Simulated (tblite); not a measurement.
## Geometry relaxation, with input and output: C4H7NO2Si (part 1 of 4)

System: C4H7NO2Si.
Method: GFN2-xTB geometry optimisation, gas phase (tblite 0.8.0).

It belongs to a series of runs on one base structure; here: H on N replaced by CHO.

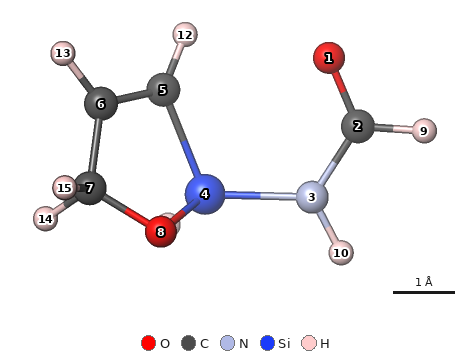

*The starting structure (ball-and-stick view, seen at a tilt; atoms are numbered from 1 in the order of the input).*

**Input file**
```
{"job": {"kind": "relax", "xc": "GFN2-xTB", "basis": "xTB"}, "charge": 0, "multiplicity": 1}
O      1.774700     1.463100     1.065500
C      2.477000     0.804200     0.278900
N      1.978300     0.001000    -0.769200
Si     0.239500    -0.106900    -1.100600
C     -0.793600     0.902200     0.110000
C     -1.804300     0.082200     0.379400
C     -1.734300    -1.203500    -0.296800
O     -0.441000    -1.619000    -0.542000
H      3.564600     0.840900     0.451200
H      2.635500    -0.531800    -1.383500
H     -0.189700     0.253400    -2.424600
H     -0.595300     1.894000     0.453300
H     -2.605400     0.380700     1.079600
H     -2.309600    -1.203800    -1.248900
H     -2.200600    -1.948900     0.420200
```

The first line tells a small driver script what to run in tblite; the rest is the geometry in Å.

Launched with:
```bash
OMP_NUM_THREADS=1 python <driver script> task.json out
```

**The program's output**
```
step      E/eV     max force
  0    -677.97322    3.261
  1    -678.35409    3.330
  2    -678.48783    1.333
  3    -678.56408    0.680
  4    -678.62604    0.566
  5    -678.66096    0.548
  6    -678.70145    0.555
  7    -678.73333    0.589
  8    -678.76313    0.542
  9    -678.78635    0.516
 10    -678.80728    0.320
 11    -678.82247    0.297
 12    -678.83898    0.375
 13    -678.85658    0.373
 14    -678.87161    0.282
 15    -678.88167    0.199
 16    -678.88907    0.215
 17    -678.89648    0.225
 18    -678.90374    0.233
 19    -678.90984    0.185
 20    -678.91516    0.202
 21    -678.92084    0.224
 22    -678.92718    0.206
 23    -678.93362    0.258
 24    -678.93937    0.237
 25    -678.94393    0.164
 26    -678.94782    0.171
 27    -678.95152    0.142
 28    -678.95463    0.126
 29    -678.95699    0.116
 30    -678.95889    0.148
 31    -678.96089    0.143
 32    -678.96345    0.131
 33    -678.96645    0.140
 34    -678.96925    0.142
 35    -678.97145    0.168
 36    -678.97328    0.142
 37    -678.97516    0.098
 38    -678.97687    0.110
 39    -678.97849    0.103
 40    -678.98018    0.120
 41    -678.98230    0.140
 42    -678.98433    0.129
 43    -678.98583    0.082
 44    -678.98670    0.068
 45    -678.98744    0.078
 46    -678.98822    0.077
 47    -678.98911    0.082
 48    -678.98993    0.067
 49    -678.99075    0.071
 50    -678.99154    0.067
 51    -678.99233    0.084
 52    -678.99303    0.081
 53    -678.99363    0.055
 54    -678.99421    0.068
 55    -678.99491    0.068
 56    -678.99569    0.065
 57    -678.99653    0.074
 58    -678.99731    0.068
 59    -678.99820    0.096
 60    -678.99899    0.067
 61    -678.99997    0.078
 62    -679.00070    0.071
 63    -679.00188    0.087
 64    -679.00372    0.155
 65    -679.00634    0.225
 66    -679.00941    0.220
 67    -679.01038    0.563
 68    -679.01503    0.166
 69    -679.01733    0.119
 70    -679.02000    0.203
 71    -679.02138    0.107
 72    -679.02297    0.110
 73    -679.02689    0.167
 74    -679.03177    0.222
 75    -679.03802    0.218
 76    -679.03934    0.694
 77    -679.04059    0.356
 78    -679.04477    0.179
 79    -679.04562    0.159
 80    -679.04745    0.177
 81    -679.05095    0.151
 82    -679.05377    0.165
 83    -679.05946    0.378
 84    -679.06461    0.320
 85    -679.06554    0.681
 86    -679.05914    0.864
 87    -679.07404    0.425
 88    -679.07716    0.298
 89    -679.08001    0.125
 90    -679.08210    0.108
 91    -679.08345    0.079
 92    -679.08530    0.060
 93    -679.08613    0.122
 94    -679.08679    0.105
 95    -679.08743    0.099
 96    -679.08821    0.083
 97    -679.08962    0.109
 98    -679.09220    0.181
 99    -679.09621    0.205
100    -679.10090    0.169
101    -679.10428    0.165
102    -679.10591    0.144
103    -679.10740    0.121
104    -679.10930    0.083
105    -679.11058    0.088
106    -679.11142    0.076
107    -679.11209    0.071
108    -679.11259    0.053
109    -679.11290    0.035
110    -679.11304    0.031
111    -679.11310    0.037
112    -679.11318    0.045
113    -679.11333    0.056
114    -679.11356    0.065
115    -679.11389    0.059
116    -679.11425    0.049
117    -679.11460    0.054
118    -679.11493    0.063
119    -679.11523    0.057
120    -679.11542    0.027
121    -679.11551    0.021
122    -679.11556    0.031
123    -679.11562    0.038
124    -679.11569    0.035
125    -679.11574    0.024
126    -679.11578    0.013
127    -679.11579    0.013
128    -679.11581    0.013
129    -679.11582    0.009
```

**Trajectory as extended XYZ (Å, eV, eV/Å), 54 of the 130 frames kept, from step=0 to step=129**
```
15
Properties=species:S:1:pos:R:3:forces:R:3 step=0 energy=-677.97322
O     1.7747    1.4631    1.0655    1.4710  -1.7390  -2.2570
C     2.4770    0.8042    0.2789   -2.0890   0.4520   0.7560
N     1.9783    0.0010   -0.7692    0.8070   0.5340   0.6340
Si    0.2395   -0.1069   -1.1006    0.4860  -1.0070   1.8670
C    -0.7936    0.9022    0.1100    0.2670  -0.5250  -0.7340
C    -1.8043    0.0822    0.3794   -0.2790   2.4490   0.9870
C    -1.7343   -1.2035   -0.2968   -1.9110  -2.4030   1.0990
O    -0.4410   -1.6190   -0.5420    1.4200   2.2840  -1.4100
H     3.5646    0.8409    0.4512   -0.0590  -0.4060  -0.6140
H     2.6355   -0.5318   -1.3835   -0.6590   0.8990   1.0870
H    -0.1897    0.2534   -2.4246    0.2250  -0.1470  -0.6410
H    -0.5953    1.8940    0.4533   -0.2500   0.0330   0.2720
H    -2.6054    0.3807    1.0796    0.3010  -0.5910  -0.5980
H    -2.3096   -1.2038   -1.2489   -0.0010  -0.0200   0.4510
H    -2.2006   -1.9489    0.4202    0.2710   0.1870  -0.9000
15
Properties=species:S:1:pos:R:3:forces:R:3 step=2 energy=-678.48783
O     1.7807    1.4434    1.0361    0.3610  -0.7470  -0.9600
C     2.4598    0.7876    0.2667   -0.2530   0.5540   0.8040
N     1.9919    0.0167   -0.7502   -0.3490  -0.0530   0.0160
Si    0.2574   -0.1329   -1.0554    0.3900   0.4190  -0.0760
C    -0.7820    0.8988    0.0919   -0.1390   0.2060   0.0140
C    -1.8135    0.1292    0.3974    0.3070  -0.4580  -0.5710
C    -1.7749   -1.2473   -0.2700    0.5610   1.2030  -0.1240
O    -0.4100   -1.5549   -0.5797   -0.4750   0.3510  -0.2140
H     3.5596    0.8268    0.4299   -0.1000  -0.4030  -0.5810
H     2.6195   -0.5057   -1.3518    0.0430   0.3400   0.4300
H    -0.1795    0.2472   -2.4376    0.5730  -0.2930   0.2690
H    -0.6033    1.8917    0.4596   -0.1390  -0.0590   0.0590
H    -2.6031    0.3671    1.0677   -0.4830   0.0470   0.2160
H    -2.3106   -1.2057   -1.2337   -0.1270  -0.1340   0.4230
H    -2.1964   -1.9539    0.4014   -0.1690  -0.9730   0.2950
15
Properties=species:S:1:pos:R:3:forces:R:3 step=5 energy=-678.66096
O     1.7708    1.4235    1.0055   -0.1280   0.3280   0.4200
C     2.4627    0.7822    0.2717    0.0250  -0.1250  -0.1950
N     1.9804    0.0211   -0.7354    0.1020  -0.1050   0.0030
Si    0.2801   -0.1024   -1.0475   -0.3650   0.2100   0.0070
C    -0.7874    0.9124    0.0844   -0.2990   0.0400   0.1070
C    -1.8153    0.1319    0.3858   -0.1050   0.1790   0.2270
C    -1.7666   -1.2180   -0.2527   -0.1840  -0.4590   0.0630
O    -0.4297   -1.5108   -0.6105    0.0510  -0.0720  -0.0630
H     3.5586    0.7882    0.3755    0.1620  -0.1670  -0.1930
H     2.6247   -0.4756   -1.3133    0.3170  -0.1400  -0.1350
H    -0.1241    0.2217   -2.4232    0.4610  -0.0660  -0.1410
H    -0.6190    1.8926    0.4692   -0.1220   0.2060   0.0890
H    -2.6243    0.3610    1.0642   -0.0200   0.0150  -0.1340
H    -2.3263   -1.2144   -1.1968   -0.2790   0.0210   0.1320
H    -2.1889   -2.0053    0.3956    0.3840   0.1350  -0.1880
15
Properties=species:S:1:pos:R:3:forces:R:3 step=7 energy=-678.73333
O     1.7655    1.4253    1.0054    0.3170   0.1420   0.2340
C     2.4594    0.7787    0.2720    0.0770  -0.0980  -0.1750
N     1.9790    0.0130   -0.7274    0.0290  -0.1110  -0.0580
Si    0.2703   -0.0636   -1.0405   -0.0470  -0.2200   0.1990
C    -0.8108    0.9332    0.0879   -0.4260  -0.1640   0.1670
C    -1.8301    0.1374    0.3946    0.2160  -0.0480  -0.0010
C    -1.7701   -1.2231   -0.2391   -0.0390  -0.0530  -0.1520
O    -0.4422   -1.4851   -0.6375    0.1320  -0.0120  -0.0120
H     3.5687    0.7471    0.3207   -0.1240   0.1190   0.1610
H     2.6523   -0.4640   -1.2947    0.0470  -0.1520  -0.1460
H    -0.0448    0.1982   -2.4267    0.2660   0.1300  -0.5090
H    -0.6417    1.9083    0.4826   -0.1590   0.2570   0.0660
H    -2.6441    0.3589    1.0528   -0.2440   0.0960   0.1190
H    -2.3618   -1.2194   -1.1589   -0.3000   0.0420  -0.0630
H    -2.1539   -2.0371    0.3814    0.2560   0.0740   0.1670
15
Properties=species:S:1:pos:R:3:forces:R:3 step=10 energy=-678.80728
O     1.8053    1.4337    1.0210    0.2190  -0.1460  -0.1820
C     2.4631    0.7709    0.2619    0.1170  -0.0320   0.0440
N     1.9801   -0.0076   -0.7269   -0.0840   0.0400   0.0630
Si    0.2570   -0.0412   -1.0317    0.1400   0.0710  -0.2390
C    -0.8550    0.9514    0.1050    0.1340  -0.1590  -0.0750
C    -1.8484    0.1262    0.4146   -0.0120   0.0680  -0.0590
C    -1.7750   -1.2304   -0.2438   -0.0270   0.1160   0.0590
O    -0.4488   -1.4695   -0.6618   -0.1570   0.1010  -0.1020
H     3.5671    0.7265    0.2933    0.0950   0.1520   0.1850
H     2.6756   -0.4707   -1.2938   -0.3050  -0.0260   0.0120
H     0.0636    0.1912   -2.4739    0.1640   0.1040   0.0920
H    -0.6870    1.9409    0.4979   -0.2470  -0.1570  -0.0700
H    -2.6840    0.3639    1.0505   -0.0780  -0.0950   0.0390
H    -2.4265   -1.2202   -1.1301    0.0120  -0.0480   0.0330
H    -2.0913   -2.0572    0.3904    0.0310   0.0110   0.1980
15
Properties=species:S:1:pos:R:3:forces:R:3 step=12 energy=-678.83898
O     1.8402    1.4306    1.0198   -0.2110   0.1050   0.0890
C     2.4778    0.7615    0.2559    0.1350  -0.0270   0.0490
N     1.9761   -0.0139   -0.7227    0.0140   0.0530   0.0990
Si    0.2610   -0.0332   -1.0431   -0.1250   0.1810  -0.0980
C    -0.8633    0.9471    0.1072    0.0720  -0.0840  -0.0950
C    -1.8588    0.1242    0.4203   -0.0520   0.1150  -0.0790
C    -1.7811   -1.2272   -0.2429   -0.0790  -0.1070   0.1790
O    -0.4600   -1.4551   -0.6799   -0.1560   0.0700  -0.1750
H     3.5727    0.7336    0.3016    0.3730  -0.0360  -0.0110
H     2.6593   -0.4785   -1.2955   -0.1530  -0.1190  -0.0890
H     0.1201    0.2003   -2.4935    0.0880   0.1000   0.1590
H    -0.7262    1.9432    0.4982   -0.1320  -0.1770  -0.0960
H    -2.7066    0.3591    1.0533    0.1440  -0.1210  -0.0900
H    -2.4541   -1.2237   -1.1181    0.0970  -0.1030   0.1500
H    -2.0615   -2.0602    0.4121   -0.0130   0.1510   0.0080
15
Properties=species:S:1:pos:R:3:forces:R:3 step=15 energy=-678.88167
O     1.8745    1.4314    1.0201   -0.0170   0.0630   0.0850
C     2.5115    0.7515    0.2611    0.0170   0.0750   0.0570
N     1.9727   -0.0189   -0.7028    0.0840   0.0170   0.0420
Si    0.2566    0.0022   -1.0603    0.0230  -0.0360   0.1710
C    -0.8799    0.9408    0.1010   -0.1630   0.1070  -0.0410
C    -1.8789    0.1256    0.4164    0.0270  -0.1310  -0.0530
C    -1.7939   -1.2273   -0.2252    0.0640  -0.0660  -0.0900
O    -0.4961   -1.4171   -0.7376    0.0270  -0.0410  -0.1620
H     3.6183    0.7275    0.2973   -0.0120  -0.1040  -0.0580
H     2.6213   -0.5004   -1.3017   -0.0530  -0.0980  -0.0270
H     0.2305    0.2227   -2.5089   -0.0700   0.1490   0.0180
H    -0.8015    1.9351    0.4904    0.0840   0.1340  -0.0480
H    -2.7294    0.3404    1.0472    0.1140   0.0190  -0.0210
H    -2.4948   -1.2457   -1.0717   -0.0790  -0.1660   0.0760
H    -2.0152   -2.0597    0.4473   -0.0450   0.0790   0.0510
15
Properties=species:S:1:pos:R:3:forces:R:3 step=17 energy=-678.89648
O     1.8824    1.4365    1.0262    0.2040  -0.0620  -0.0570
C     2.5240    0.7546    0.2689   -0.0450   0.0170   0.0010
N     1.9774   -0.0179   -0.6917   -0.0430  -0.0150  -0.0160
Si    0.2560    0.0137   -1.0555    0.1360  -0.0360   0.0380
C    -0.8956    0.9457    0.0938   -0.0220   0.0710  -0.0680
C    -1.8832    0.1183    0.4096    0.0750  -0.0210  -0.0350
C    -1.7934   -1.2334   -0.2246    0.0710   0.0360  -0.1240
O    -0.5079   -1.4088   -0.7699    0.0550  -0.0490  -0.0720
H     3.6362    0.7175    0.2922   -0.1830  -0.0250   0.0210
H     2.6030   -0.5165   -1.3066   -0.0400   0.0190   0.1280
H     0.2587    0.2431   -2.5077   -0.0940   0.1340   0.0940
H    -0.8196    1.9402    0.4824    0.0570   0.1320  -0.0370
H    -2.7255    0.3342    1.0428   -0.0460   0.0190   0.0660
H    -2.5119   -1.2677   -1.0501   -0.1540  -0.1590  -0.0420
H    -2.0050   -2.0515    0.4627    0.0300  -0.0610   0.1020
15
Properties=species:S:1:pos:R:3:forces:R:3 step=19 energy=-678.90984
O     1.8989    1.4410    1.0326    0.1450  -0.0170  -0.0360
C     2.5335    0.7565    0.2733   -0.0490  -0.0740  -0.0410
N     1.9795   -0.0168   -0.6823   -0.1170  -0.0500  -0.0230
Si    0.2622    0.0188   -1.0479   -0.0370   0.0290  -0.1090
C    -0.9084    0.9543    0.0817    0.1260  -0.0040  -0.0400
C    -1.8822    0.1117    0.4010    0.0090   0.1310  -0.0270
C    -1.7898   -1.2406   -0.2320   -0.0370   0.0280   0.0010
O    -0.5130   -1.4073   -0.8022   -0.0150   0.0020   0.0440
H     3.6412    0.7085    0.2924   -0.0690  -0.0070   0.0270
H     2.5835   -0.5318   -1.3044    0.0620   0.0500   0.1670
H     0.2684    0.2741   -2.4986   -0.0810   0.1080   0.1200
H    -0.8284    1.9522    0.4705    0.0040  -0.0030  -0.0620
H    -2.7200    0.3293    1.0423   -0.0480  -0.0330   0.0190
H    -2.5339   -1.2994   -1.0360   -0.0520  -0.1060  -0.0300
H    -1.9959   -2.0427    0.4820    0.1570  -0.0550  -0.0100
15
Properties=species:S:1:pos:R:3:forces:R:3 step=22 energy=-678.92718
O     1.9371    1.4480    1.0389   -0.1090   0.0970   0.0660
C     2.5403    0.7468    0.2728    0.0070  -0.0210   0.0390
N     1.9664   -0.0237   -0.6704    0.0070  -0.0360   0.0560
Si    0.2599    0.0296   -1.0517   -0.1360  -0.0370  -0.0440
C    -0.9134    0.9658    0.0654   -0.0330  -0.0620   0.0790
C    -1.8844    0.1182    0.3866   -0.1080  -0.0150  -0.0190
C    -1.7922   -1.2444   -0.2383   -0.0530  -0.0110   0.0870
O    -0.5251   -1.3978   -0.8388   -0.0860   0.0760   0.0530
H     3.6421    0.6900    0.2891    0.1110  -0.0940  -0.0560
H     2.5731   -0.5458   -1.2782    0.0980  -0.0610   0.0260
H     0.2804    0.3279   -2.4795   -0.0830   0.1160  -0.1430
H    -0.8431    1.9681    0.4479    0.0130  -0.0580  -0.0550
H    -2.7218    0.3190    1.0411    0.0520   0.0080  -0.0880
H    -2.5699   -1.3527   -1.0145    0.1570   0.0190   0.0970
H    -1.9539   -2.0411    0.5020    0.1620   0.0780  -0.1000
15
Properties=species:S:1:pos:R:3:forces:R:3 step=24 energy=-678.93937
O     1.9650    1.4579    1.0451   -0.0750   0.0120  -0.0180
C     2.5461    0.7380    0.2776    0.0130   0.0460   0.0630
N     1.9546   -0.0341   -0.6561    0.0720  -0.0110   0.0680
Si    0.2487    0.0410   -1.0614    0.0830  -0.0210   0.0010
C    -0.9217    0.9699    0.0586   -0.1050  -0.0600   0.0410
C    -1.8952    0.1229    0.3735   -0.0520  -0.1070   0.0260
C    -1.7975   -1.2452   -0.2358    0.0730   0.0000   0.0130
O    -0.5448   -1.3812   -0.8675    0.0010   0.0280  -0.0490
H     3.6520    0.6655    0.2791   -0.0170  -0.0930  -0.0350
H     2.5723   -0.5606   -1.2519   -0.0220  -0.0640   0.0150
H     0.2949    0.3794   -2.4762   -0.0990   0.0900  -0.1960
H    -0.8601    1.9767    0.4263    0.0170  -0.0250  -0.0010
H    -2.7255    0.3111    1.0339   -0.0690   0.0860  -0.0220
H    -2.5916   -1.3948   -0.9856    0.1220   0.0720   0.0680
H    -1.9017   -2.0387    0.5128    0.0570   0.0460   0.0260
15
Properties=species:S:1:pos:R:3:forces:R:3 step=27 energy=-678.95152
O     1.9873    1.4703    1.0497    0.0180  -0.0240  -0.0580
C     2.5550    0.7330    0.2890   -0.0390  -0.0160  -0.0310
N     1.9491   -0.0456   -0.6335   -0.0450  -0.0100  -0.0390
Si    0.2475    0.0531   -1.0749    0.0360   0.1160  -0.0450
C    -0.9373    0.9663    0.0507    0.0390   0.0160  -0.0600
C    -1.9098    0.1186    0.3630    0.0710   0.0250   0.0740
C    -1.7921   -1.2488   -0.2325    0.1090  -0.0130  -0.0070
O    -0.5620   -1.3630   -0.9078    0.1200  -0.0030  -0.0760
H     3.6605    0.6315    0.2719   -0.0700  -0.0150   0.0650
H     2.5620   -0.5876   -1.2224   -0.0440  -0.0430   0.0380
H     0.2897    0.4501   -2.4879   -0.0530  -0.0250   0.0550
H    -0.8759    1.9795    0.4006   -0.0240  -0.0360   0.0450
H    -2.7369    0.3122    1.0241   -0.1130   0.0490  -0.0190
H    -2.5997   -1.4346   -0.9502   -0.0230   0.0360  -0.0300
H    -1.8417   -2.0271    0.5327    0.0190  -0.0570   0.0870
```

The GFN2-xTB geometry optimisation behind this (15 atoms in its input) took 1.5 s of wall time on one thread of Arm Neoverse N1, with a peak memory of 0.18 GiB. The host was shared with other jobs, which can slow a run.
